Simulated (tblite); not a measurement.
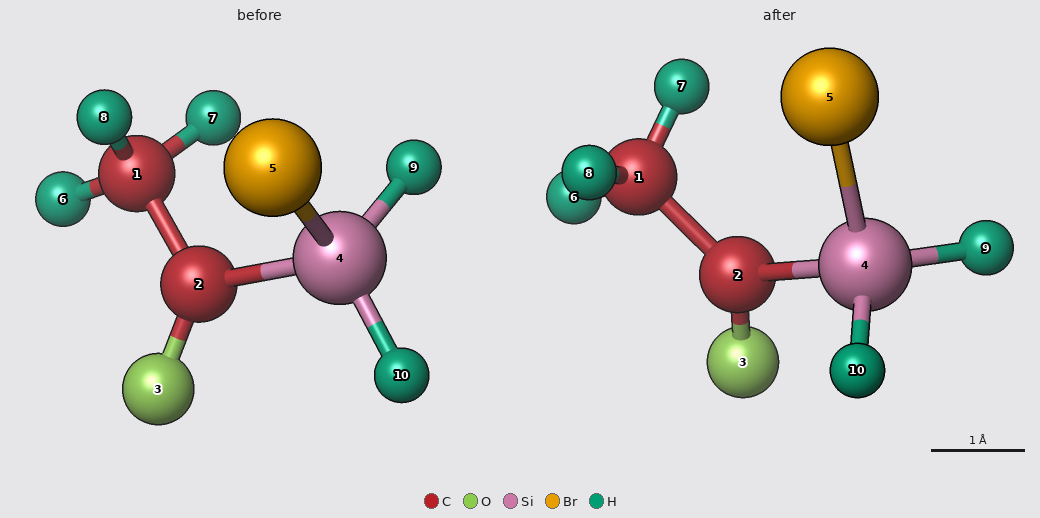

The structure of C₂H₅BrOSi before (left) and after (right) a relaxation, at one scale.

A ball-and-stick model, seen from a free direction.

These are results of GFN2-xTB geometry optimisation, gas phase in tblite, not measurements. 

**What changed between the two?**

Over 106 geometry steps the energy falls by 0.232 eV. O3 moves most after the best rigid fit: 1.18 Å. By element the largest moves are O 1.18 Å, Br 1.10 Å, H 1.04 Å, C 0.38 Å, Si 0.10 Å. Near-neighbour distances that change, for instance: C2–Si4 1.852 → 1.924 Å, Si4–Br5 2.270 → 2.218 Å, C1–H7 1.124 → 1.090 Å, C1–H6 1.112 → 1.088 Å. Bond angles that change, for instance: Br5–Si4–H10 112.6° → 106.7°, C2–Si4–H9 105.6° → 110.4°, H6–C1–H8 114.6° → 109.9°. Among other motions, groups turn about C2–Si4 by about 75°. The run took 1.6 s on 1 thread of Intel(R) Xeon(R) Processor @ 2.50GHz, on a shared host.
